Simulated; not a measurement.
Ligand exchange: GeH2(CH3)Cl + C2HF3 → GeH2(CH3)F + C2HClF2

Species: GeH2(CH3)Cl, singlet; C2HF3 (trifluoroethylene) `FC=C(F)F`, singlet; GeH2(CH3)F, singlet; C2HClF2 `F/C=C(\F)Cl`, singlet. The partners trade Cl for F: Ge–Cl and C–F bonds give way to Ge–F and C–Cl.

Shapes, held fixed at every level: PBE0-D4/def2-TZVP. Programs: an electronic-structure code. The zero-point and thermal change to 298 K, harmonic and unscaled (PBE0-D4/def2-TZVP), is -1.9 kJ/mol.

```json
{"level": "r2SCAN-D4/def2-TZVPP", "kind": "meta-GGA", "ΔH(298 K) (kJ/mol)": "+9.3", "less CCSD(T)/def2-TZVPP": "+1.8"}
{"level": "BHLYP-D4/def2-TZVPP", "kind": "global hybrid", "ΔH(298 K) (kJ/mol)": "+14.9", "less CCSD(T)/def2-TZVPP": "+7.4"}
{"level": "wB97M-V/def2-TZVPP", "kind": "range-separated hybrid", "ΔH(298 K) (kJ/mol)": "+11.1", "less CCSD(T)/def2-TZVPP": "+3.6"}
{"level": "B2PLYP/def2-TZVPP", "kind": "double hybrid", "ΔH(298 K) (kJ/mol)": "+5.5", "less CCSD(T)/def2-TZVPP": "-2.0"}
{"level": "MP2/def2-SVP", "kind": "perturbation theory", "ΔH(298 K) (kJ/mol)": "+11.2", "less CCSD(T)/def2-TZVPP": "+3.7"}
{"level": "CCSD(T)/def2-SVP", "kind": "coupled cluster or CI", "ΔH(298 K) (kJ/mol)": "+16.0", "less CCSD(T)/def2-TZVPP": "+8.5"}
{"level": "CCSD/def2-SVP", "kind": "coupled cluster or CI", "ΔH(298 K) (kJ/mol)": "+17.7", "less CCSD(T)/def2-TZVPP": "+10.2"}
{"level": "CCSD(T)/def2-TZVPP", "kind": "coupled cluster or CI", "ΔH(298 K) (kJ/mol)": "+7.5", "less CCSD(T)/def2-TZVPP": "0.0"}
```

The highest level, CCSD(T)/def2-TZVPP, gives ΔH(298 K) = +7.5 kJ/mol; the levels span +5.5 to +17.7. The column of differences is taken from that level and isn't an error. No measured value is set beside it here. Relativity is left out for Ge. Outer-core shells of Ge are correlated, in sets that cover them unevenly.

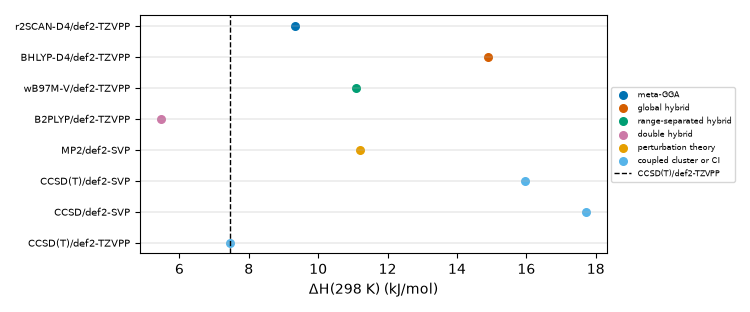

The values of the table, level by level.

Timing: 28 timed runs behind this (inputs of 6 to 8 atoms) took 0.95 s to 1.7 min of wall time each (median 3.8 s), on 2 threads (processor not recorded). Of these: BHLYP-D4/def2-TZVPP single point (4 runs), 0.95 to 3.6 s each; CCSD(T)/def2-SVP single point (4 runs), 1.1 to 3.8 s each; r2SCAN-D4/def2-TZVPP single point (4 runs), 1.5 to 6 s each; wB97M-V/def2-TZVPP single point (4 runs), 3 to 14 s each; CCSD(T)/def2-TZVPP single point (4 runs), 21 to 81 s each; PBE0-D4/def2-TZVP vibrational analysis (4 runs), 32 s to 1.7 min each. Each time covers all that its run computed. The program was a development build.
